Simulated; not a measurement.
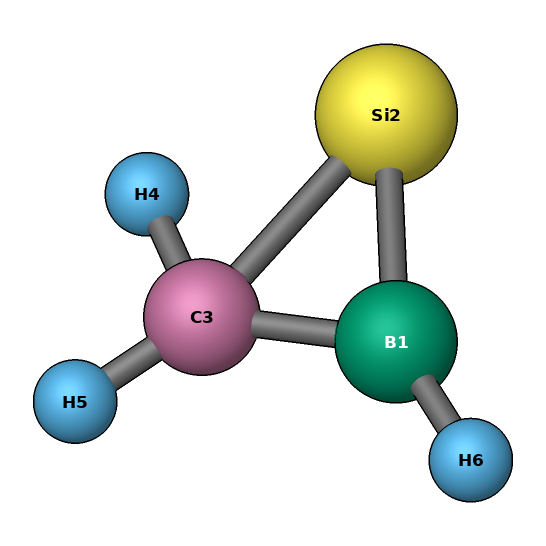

The questions are on Mulliken charges. The computed structure is the end point of a PBE0-D4/def2-TZVP optimisation. No frequency run is at hand to confirm it as a minimum. Level of theory: RKS PBE0-D4/def2-TZVP.

> Which atom carries the highest charge (most positive or least negative)?

H4 (0.20 e).

> And the lowest?

C3 (−0.31 e).

Give the Mulliken charges atom by atom.

| atom | value (e) |
| --- | --- |
| B1 | −0.06 |
| Si2 | −0.05 |
| C3 | −0.31 |
| H4 | 0.20 |
| H5 | 0.17 |
| H6 | 0.05 |

Mulliken values depend strongly on the basis set and can even reverse the polarity of a bond.

The PBE0-D4/def2-TZVP run behind this (6 atoms in its input) took 14 s (wall time) on 2 threads of Arm Neoverse V2. The host was shared with other jobs. The program was a development build.
